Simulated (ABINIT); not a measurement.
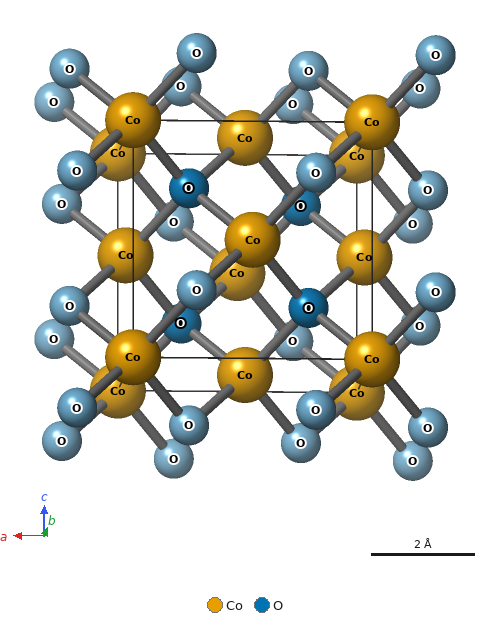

**Figure 1.** The structure as given in the input (ball-and-stick view of the cell 4 times as large as that of the calculation, set on its symmetry axes, seen at an oblique angle; neighbours outside the cell are drawn fainter). An atom can appear more than once, as a periodic image. Near neighbours in the periodic cell (some may lie outside the picture): Co has 4 O at 2.03 Å; O has 4 Co at 2.03 Å.

Run report: CoO, hubbard response calculation (part 1 of 4)

System: CoO (F-43m, 2 atoms in the cell).
Method: Kohn-Sham DFT of a periodic cell, LDA-PZ, DFT+U, JTH PAW LDA v2.0, spin-polarised (ABINIT 10.8.3).

The structure was built on a prototype by a generator; it need not be a known phase.

Input
```
# Datasets
ndtset 3

# Pseudopotentials
pp_dirpath "./"
pseudos "Co.LDA_PW-JTH.xml, O.LDA_PW-JTH.xml"

# Structure
structure "poscar:POSCAR"
natom 2

# Plane-wave basis
ecut 22.0
pawecutdg 44.0

# k points
kptopt 2
ngkpt 5 5 5
nshiftk 1
shiftk 0.0 0.0 0.0

# Exchange and correlation
ixc -1009

# Bands and occupations
nband 16
occopt 3
tsmear 0.00183747

# Spin
nsppol 2
spinat
     0.0000000000     0.0000000000     2.0000000000
     0.0000000000     0.0000000000     0.0000000000
nsym 1

# DFT+U
usepawu 1
lpawu 2 -1
upawu 0.0 0.0 eV
jpawu 0.0 0.0 eV
dmatpuopt 2

# SCF cycle
nstep 120
nline 6
npulayit 20
nnsclo 2
tolvrs 1.0e-9

# Output
prteig 0
prtebands 0
prtden 0
prtwf 0

# Linear response
irdwfk 1
macro_uj 4
pawujat 1
pawujv1 -0.1 eV
pawujv2 0.05 eV
pawujv3 0.1 eV
```

File POSCAR
```
CoO
1.0
    0.0000000000      2.3436418400      2.3436418400
    2.3436418400      0.0000000000      2.3436418400
    2.3436418400      2.3436418400      0.0000000000
Co O
1 1
Direct
    0.0000000000      0.0000000000      0.0000000000  Co
    0.2500000000      0.2500000000      0.2500000000  O
```

File gs.abi
```
# Pseudopotentials
pp_dirpath "./"
pseudos "Co.LDA_PW-JTH.xml, O.LDA_PW-JTH.xml"

# Structure
structure "poscar:POSCAR"
natom 2

# Plane-wave basis
ecut 22.0
pawecutdg 44.0

# k points
kptopt 2
ngkpt 5 5 5
nshiftk 1
shiftk 0.0 0.0 0.0

# Exchange and correlation
ixc -1009

# Bands and occupations
nband 16
occopt 3
tsmear 0.00183747

# Spin
nsppol 2
spinat
     0.0000000000     0.0000000000     2.0000000000
     0.0000000000     0.0000000000     0.0000000000
nsym 1

# DFT+U
usepawu 1
lpawu 2 -1
upawu 0.0 0.0 eV
jpawu 0.0 0.0 eV
dmatpuopt 2

# SCF cycle
nstep 120
nline 6
npulayit 20
nnsclo 2
tolvrs 1.0e-9

# Output
prteig 0
prtebands 0
prtden 0
```

Hardware: 1 thread of Arm Neoverse V1, 24 GiB of memory available, shared host.

Launched with:
```bash
abinit gs.abi > log 2>&1
ln -s gso_WFK runi_DS1_WFK
ln -s gso_WFK runi_DS2_WFK
ln -s gso_WFK runi_DS3_WFK
abinit run.abi > log 2>&1
lruj runo_DS1_LRUJ.nc runo_DS2_LRUJ.nc runo_DS3_LRUJ.nc > lruj.log 2>&1
```

Log
```
.Version 10.8.3 of ABINIT
 DATASET    1 : space group P1 (#  1); Bravais aP (primitive triclinic)
================================================================================
 Values of the parameters that define the memory need for DATASET  1.
     intxc =       0    ionmov =       0      iscf =      17    lmnmax =      18
     lnmax =       6     mgfft =      30  mpssoang =       3    mqgrid =    3001
     natom =       2  nloc_mem =       2    nspden =       2   nspinor =       1
    nsppol =       2      nsym =       1    n1xccc =       1    ntypat =       2
    occopt =       3   xclevel =       1
       mpw =         872          nfft =       27000          nkpt =          63
 PAW method is used; the additional fine FFT grid is defined by:
   mgfftf=        40    nfftf =     64000
================================================================================
================================================================================

 DATASET    2 : space group P1 (#  1); Bravais aP (primitive triclinic)
================================================================================
 Values of the parameters that define the memory need for DATASET  2.
     intxc =       0    ionmov =       0      iscf =      17    lmnmax =      18
     lnmax =       6     mgfft =      30  mpssoang =       3    mqgrid =    3001
     natom =       2  nloc_mem =       2    nspden =       2   nspinor =       1
    nsppol =       2      nsym =       1    n1xccc =       1    ntypat =       2
    occopt =       3   xclevel =       1
       mpw =         872          nfft =       27000          nkpt =          63
 PAW method is used; the additional fine FFT grid is defined by:
   mgfftf=        40    nfftf =     64000
================================================================================
================================================================================

 DATASET    3 : space group P1 (#  1); Bravais aP (primitive triclinic)
================================================================================
 Values of the parameters that define the memory need for DATASET  3.
     intxc =       0    ionmov =       0      iscf =      17    lmnmax =      18
     lnmax =       6     mgfft =      30  mpssoang =       3    mqgrid =    3001
     natom =       2  nloc_mem =       2    nspden =       2   nspinor =       1
    nsppol =       2      nsym =       1    n1xccc =       1    ntypat =       2
    occopt =       3   xclevel =       1
       mpw =         872          nfft =       27000          nkpt =          63
 PAW method is used; the additional fine FFT grid is defined by:
   mgfftf=        40    nfftf =     64000
================================================================================
================================================================================

--------------------------------------------------------------------------------
------------- Echo of variables that govern the present computation ------------
--------------------------------------------------------------------------------
 -outvars: echo values of preprocessed input variables --------
            acell      1.0000000000E+00  1.0000000000E+00  1.0000000000E+00 Bohr
              amu      5.89332000E+01  1.59994000E+01
         atvshift1      -0.00367   -0.00367   -0.00367   -0.00367   -0.00367
                         0.00367    0.00367    0.00367    0.00367    0.00367
                         0.00000    0.00000    0.00000    0.00000    0.00000
                         0.00000    0.00000    0.00000    0.00000    0.00000
         atvshift2       0.00184    0.00184    0.00184    0.00184    0.00184
                        -0.00184   -0.00184   -0.00184   -0.00184   -0.00184
                         0.00000    0.00000    0.00000    0.00000    0.00000
                         0.00000    0.00000    0.00000    0.00000    0.00000
         atvshift3       0.00367    0.00367    0.00367    0.00367    0.00367
                        -0.00367   -0.00367   -0.00367   -0.00367   -0.00367
                         0.00000    0.00000    0.00000    0.00000    0.00000
                         0.00000    0.00000    0.00000    0.00000    0.00000
           diemix      4.50000000E-01
             ecut      2.20000000E+01 Hartree
           irdwfk           1
                       outvar_i_n : Printing only first  50 k-points.
              ixc       -1009
           jdtset        1    2    3
                       outvar_i_n : Printing only first  50 k-points.
           kptopt           2
         kptrlatt        5    0    0      0    5    0      0    0    5
          kptrlen      3.13166366E+01
            lpawu           2      -1
         macro_uj        4
            natom           2
            nband          16
        natvshift        5
           ndtset           3
            ngfft          30      30      30
          ngfftdg          40      40      40
             nkpt          63
            nline           6
           nnsclo           2
         npulayit          20
           nspden           2
           nsppol           2
            nstep         120
             nsym           1
           ntypat           2
                       prtocc : prtvol=0, do not print more k-points.
                       1.000000  1.000000  1.000000  1.000000  1.000000  1.000000
                       1.000000  1.000000  1.000000  1.000000  1.000000  1.000000
                       0.000000  0.000000  0.000000  0.000000
                       1.000000  1.000000  1.000000  1.000000  1.000000  1.000000
                       1.000000  1.000000  1.000000  1.000000  1.000000  1.000000
                       0.000000  0.000000  0.000000  0.000000
                       1.000000  1.000000  1.000000  1.000000  1.000000  1.000000
                       1.000000  1.000000  1.000000  1.000000  1.000000  1.000000
                       0.000000  0.000000  0.000000  0.000000
                       1.000000  1.000000  1.000000  1.000000  1.000000  1.000000
                       1.000000  1.000000  1.000000  1.000000  1.000000  1.000000
                       0.000000  0.000000  0.000000  0.000000
                       1.000000  1.000000  1.000000  1.000000  1.000000  1.000000
                       1.000000  1.000000  1.000000  1.000000  1.000000  1.000000
                       0.000000  0.000000  0.000000  0.000000
                       1.000000  1.000000  1.000000  1.000000  1.000000  1.000000
                       1.000000  1.000000  1.000000  1.000000  1.000000  1.000000
                       0.000000  0.000000  0.000000  0.000000
                       1.000000  1.000000  1.000000  1.000000  1.000000  1.000000
                       1.000000  1.000000  1.000000  1.000000  1.000000  1.000000
                       0.000000  0.000000  0.000000  0.000000
                       1.000000  1.000000  1.000000  1.000000  1.000000  1.000000
                       1.000000  1.000000  1.000000  1.000000  1.000000  1.000000
                       0.000000  0.000000  0.000000  0.000000
                       1.000000  1.000000  1.000000  1.000000  1.000000  1.000000
                       1.000000  1.000000  1.000000  1.000000  1.000000  1.000000
                       0.000000  0.000000  0.000000  0.000000
                       1.000000  1.000000  1.000000  1.000000  1.000000  1.000000
                       1.000000  1.000000  1.000000  1.000000  1.000000  1.000000
                       0.000000  0.000000  0.000000  0.000000
                       1.000000  1.000000  1.000000  1.000000  1.000000  1.000000
                       1.000000  1.000000  1.000000  1.000000  1.000000  1.000000
                       0.000000  0.000000  0.000000  0.000000
                       1.000000  1.000000  1.000000  1.000000  1.000000  1.000000
                       1.000000  1.000000  1.000000  1.000000  1.000000  1.000000
                       0.000000  0.000000  0.000000  0.000000
                       1.000000  1.000000  1.000000  1.000000  1.000000  1.000000
                       1.000000  1.000000  1.000000  1.000000  1.000000  1.000000
                       0.000000  0.000000  0.000000  0.000000
                       1.000000  1.000000  1.000000  1.000000  1.000000  1.000000
                       1.000000  1.000000  1.000000  1.000000  1.000000  0.000000
                       0.000000  0.000000  0.000000  0.000000
                       1.000000  1.000000  1.000000  1.000000  1.000000  1.000000
                       1.000000  1.000000  1.000000  1.000000  1.000000  0.000000
                       0.000000  0.000000  0.000000  0.000000
                       1.000000  1.000000  1.000000  1.000000  1.000000  1.000000
                       1.000000  1.000000  1.000000  1.000000  1.000000  0.000000
                       0.000000  0.000000  0.000000  0.000000
                       1.000000  1.000000  1.000000  1.000000  1.000000  1.000000
                       1.000000  1.000000  1.000000  1.000000  1.000000  0.000000
                       0.000000  0.000000  0.000000  0.000000
                       1.000000  1.000000  1.000000  1.000000  1.000000  1.000000
                       1.000000  1.000000  1.000000  1.000000  1.000000  0.000000
                       0.000000  0.000000  0.000000  0.000000
                       1.000000  1.000000  1.000000  1.000000  1.000000  1.000000
                       1.000000  1.000000  1.000000  1.000000  1.000000  0.000000
                       0.000000  0.000000  0.000000  0.000000
                       1.000000  1.000000  1.000000  1.000000  1.000000  1.000000
                       1.000000  1.000000  1.000000  1.000000  1.000000  0.000000
                       0.000000  0.000000  0.000000  0.000000
                       1.000000  1.000000  1.000000  1.000000  1.000000  1.000000
                       1.000000  1.000000  1.000000  1.000000  1.000000  0.000000
                       0.000000  0.000000  0.000000  0.000000
                       1.000000  1.000000  1.000000  1.000000  1.000000  1.000000
                       1.000000  1.000000  1.000000  1.000000  1.000000  0.000000
                       0.000000  0.000000  0.000000  0.000000
                       1.000000  1.000000  1.000000  1.000000  1.000000  1.000000
                       1.000000  1.000000  1.000000  1.000000  1.000000  0.000000
                       0.000000  0.000000  0.000000  0.000000
                       1.000000  1.000000  1.000000  1.000000  1.000000  1.000000
                       1.000000  1.000000  1.000000  1.000000  1.000000  0.000000
                       0.000000  0.000000  0.000000  0.000000
                       1.000000  1.000000  1.000000  1.000000  1.000000  1.000000
                       1.000000  1.000000  1.000000  1.000000  1.000000  0.000000
                       0.000000  0.000000  0.000000  0.000000
                       1.000000  1.000000  1.000000  1.000000  1.000000  1.000000
                       1.000000  1.000000  1.000000  1.000000  1.000000  0.000000
                       0.000000  0.000000  0.000000  0.000000
                       1.000000  1.000000  1.000000  1.000000  1.000000  1.000000
                       1.000000  1.000000  1.000000  1.000000  1.000000  0.000000
                       0.000000  0.000000  0.000000  0.000000
                       1.000000  1.000000  1.000000  1.000000  1.000000  1.000000
                       1.000000  1.000000  1.000000  1.000000  1.000000  0.000000
                       0.000000  0.000000  0.000000  0.000000
                       1.000000  1.000000  1.000000  1.000000  1.000000  1.000000
                       1.000000  1.000000  1.000000  1.000000  1.000000  0.000000
                       0.000000  0.000000  0.000000  0.000000
                       1.000000  1.000000  1.000000  1.000000  1.000000  1.000000
                       1.000000  1.000000  1.000000  1.000000  1.000000  0.000000
                       0.000000  0.000000  0.000000  0.000000
                       1.000000  1.000000  1.000000  1.000000  1.000000  1.000000
                       1.000000  1.000000  1.000000  1.000000  1.000000  0.000000
                       0.000000  0.000000  0.000000  0.000000
                       1.000000  1.000000  1.000000  1.000000  1.000000  1.000000
                       1.000000  1.000000  1.000000  1.000000  1.000000  0.000000
                       0.000000  0.000000  0.000000  0.000000
                       1.000000  1.000000  1.000000  1.000000  1.000000  1.000000
                       1.000000  1.000000  1.000000  1.000000  1.000000  0.000000
                       0.000000  0.000000  0.000000  0.000000
                       1.000000  1.000000  1.000000  1.000000  1.000000  1.000000
                       1.000000  1.000000  1.000000  1.000000  1.000000  0.000000
                       0.000000  0.000000  0.000000  0.000000
                       1.000000  1.000000  1.000000  1.000000  1.000000  1.000000
                       1.000000  1.000000  1.000000  1.000000  1.000000  0.000000
                       0.000000  0.000000  0.000000  0.000000
                       1.000000  1.000000  1.000000  1.000000  1.000000  1.000000
                       1.000000  1.000000  1.000000  1.000000  1.000000  0.000000
                       0.000000  0.000000  0.000000  0.000000
                       1.000000  1.000000  1.000000  1.000000  1.000000  1.000000
                       1.000000  1.000000  1.000000  1.000000  1.000000  0.000000
                       0.000000  0.000000  0.000000  0.000000
                       1.000000  1.000000  1.000000  1.000000  1.000000  1.000000
                       1.000000  1.000000  1.000000  1.000000  1.000000  0.000000
                       0.000000  0.000000  0.000000  0.000000
                       1.000000  1.000000  1.000000  1.000000  1.000000  1.000000
                       1.000000  1.000000  1.000000  1.000000  1.000000  0.000000
                       0.000000  0.000000  0.000000  0.000000
                       1.000000  1.000000  1.000000  1.000000  1.000000  1.000000
                       1.000000  1.000000  1.000000  1.000000  1.000000  0.000000
                       0.000000  0.000000  0.000000  0.000000
                       1.000000  1.000000  1.000000  1.000000  1.000000  1.000000
                       1.000000  1.000000  1.000000  1.000000  1.000000  0.000000
                       0.000000  0.000000  0.000000  0.000000
                       1.000000  1.000000  1.000000  1.000000  1.000000  1.000000
                       1.000000  1.000000  1.000000  1.000000  1.000000  0.000000
                       0.000000  0.000000  0.000000  0.000000
                       1.000000  1.000000  1.000000  1.000000  1.000000  1.000000
                       1.000000  1.000000  1.000000  1.000000  1.000000  0.000000
                       0.000000  0.000000  0.000000  0.000000
                       1.000000  1.000000  1.000000  1.000000  1.000000  1.000000
                       1.000000  1.000000  1.000000  1.000000  1.000000  0.000000
                       0.000000  0.000000  0.000000  0.000000
                       1.000000  1.000000  1.000000  1.000000  1.000000  1.000000
                       1.000000  1.000000  1.000000  1.000000  1.000000  0.000000
                       0.000000  0.000000  0.000000  0.000000
                       1.000000  1.000000  1.000000  1.000000  1.000000  1.000000
                       1.000000  1.000000  1.000000  1.000000  1.000000  0.000000
                       0.000000  0.000000  0.000000  0.000000
                       1.000000  1.000000  1.000000  1.000000  1.000000  1.000000
                       1.000000  1.000000  1.000000  1.000000  1.000000  0.000000
                       0.000000  0.000000  0.000000  0.000000
                       1.000000  1.000000  1.000000  1.000000  1.000000  1.000000
                       1.000000  1.000000  1.000000  1.000000  1.000000  0.000000
                       0.000000  0.000000  0.000000  0.000000
                       1.000000  1.000000  1.000000  1.000000  1.000000  1.000000
                       1.000000  1.000000  1.000000  1.000000  1.000000  0.000000
                       0.000000  0.000000  0.000000  0.000000
                       1.000000  1.000000  1.000000  1.000000  1.000000  1.000000
                       1.000000  1.000000  1.000000  1.000000  1.000000  0.000000
                       0.000000  0.000000  0.000000  0.000000
                       prtocc : prtvol=0, do not print more k-points.
           occopt           3
        pawecutdg      4.40000000E+01 Hartree
           pawujv1    -3.6749322176E-03 Hartree
           pawujv2     1.8374661088E-03 Hartree
           pawujv3     3.6749322176E-03 Hartree
           prtden           0
        prtebands           0
           prteig           0
            prtwf           0
            rprim      0.0000000000E+00  4.4288412148E+00  4.4288412148E+00
                       4.4288412148E+00  0.0000000000E+00  4.4288412148E+00
                       4.4288412148E+00  4.4288412148E+00  0.0000000000E+00
          spgroup           1
           spinat      0.0000000000E+00  0.0000000000E+00  2.0000000000E+00
                       0.0000000000E+00  0.0000000000E+00  0.0000000000E+00
           tolvrs      1.00000000E-09
           tsmear      1.83747000E-03 Hartree
            typat      1  2
          usepawu           1
```

Cost: the ABINIT run behind this (2 atoms in its input) needed 9.9 min of wall time on one thread of Arm Neoverse V1. The machine was shared with other jobs, which can slow a run.
